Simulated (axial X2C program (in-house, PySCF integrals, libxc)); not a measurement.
Relativistic diatomic calculation, with input and output: OsP⁺

OsP⁺, single determinant with M_S = 1 and |Λ| = 2. Level asked for: PBE0, spin-free X2C-1e, Os dyall-cv3z, P dyall-v3z (cores contracted) (axial X2C program (in-house, PySCF integrals, libxc)).

**Input file**
```
{"zs": [76, 15], "q": 1, "bas": ["dyall-cv3z", "dyall-v3z"], "levels": ["PBE0", "HF", "BP86"], "cc": true, "r0": 2.18, "thr": -2.0, "nmax": 90, "npts": 10, "nst": 2, "ntry": 6}
```

The line is the task of a batch: nuclear charges, charge, bases, the levels to run, a first guess of the distance and further settings. This report covers PBE0 without spin-orbit coupling. The log is that of the reference distance 2.036 Å, started from orbitals converged before.

Launched within a batch (the task file carries these settings):
```bash
python <driver script> task.json out
```

**Output**
```
spin-free X2C-1e  PBE0
basis functions 224  fitting functions 1173  grid points 5078
iter        total energy     max residual
   1     -17597.261489393     4.17e-05
   2     -17597.261489408     2.85e-05
   3     -17597.261489418     1.95e-05
   4     -17597.261489425     1.03e-05
converged
one-electron -24709.60192606  Coulomb 7183.64214866  exact exchange -90.44781033  xc functional -277.15155417  nuclear repulsion 296.29765248
```

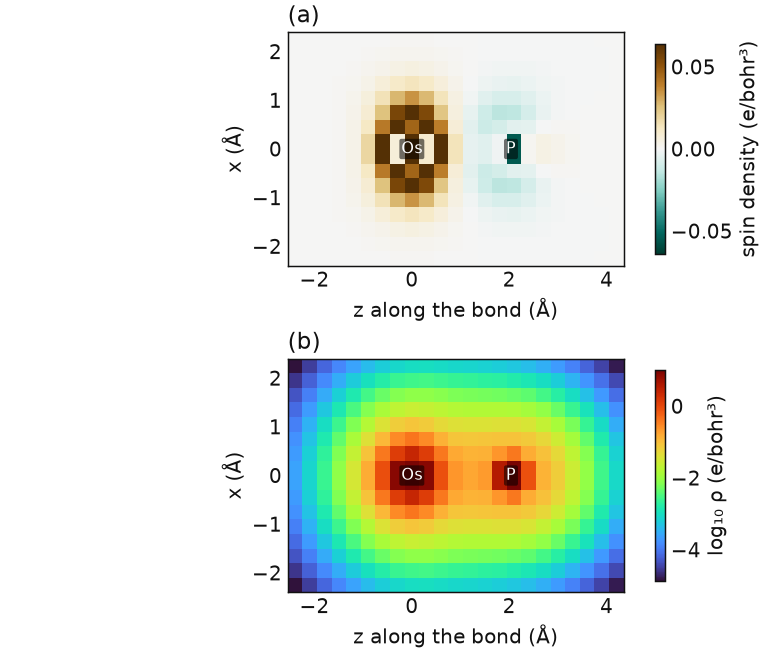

Fig. 1: (a) spin density; (b) electron density on a logarithmic scale, in a plane that holds the axis, at 2.04 Å, on points 0.3 Å apart (one half computed, the other mirrored); the structure near the nuclei is finer than these points.

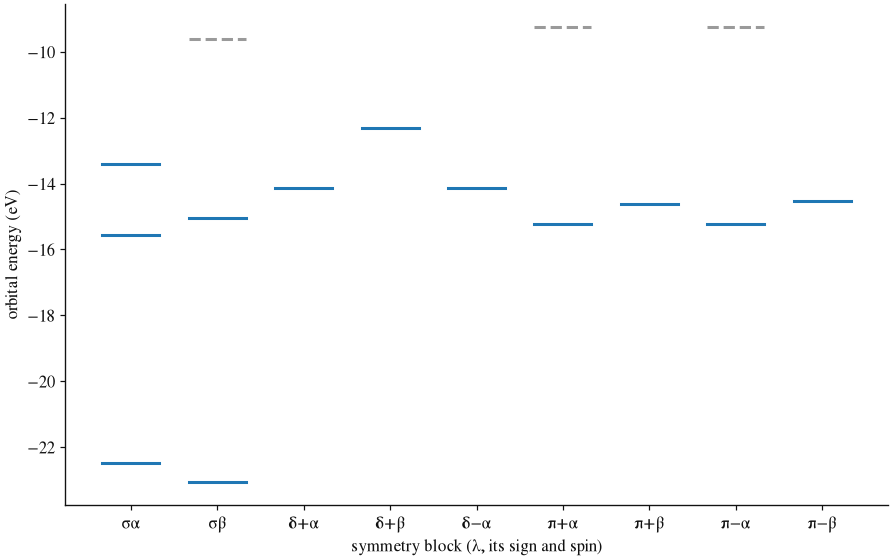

Fig. 2: Orbital energies near the frontier at 2.04 Å, filled (solid) and empty (dashed); a label such as π−α means λ = −1 and α spin. The highest filled orbital (δ+β; 99 % Os d) lies at −12.31 eV, the lowest empty one (σβ; 42 % Os s, 41 % Os d) at −9.62 eV.

**What the run reported**

- outcome: not converged in a step after the SCF shown
- largest ⟨S²⟩ along the curve: 2.57
- hardware: 1 thread of AMD EPYC (Zen 3), 24 GiB of memory available, shared host
- wall time: 7.4 s
- peak memory: 0.82 GiB

**Diagnosis**

The SCF whose log is shown converged, but a later step did not. The run therefore gave no full result. ⟨S²⟩ reaches 2.57 where a pure state of this multiplicity has 2.00, so the determinant is spin-contaminated.
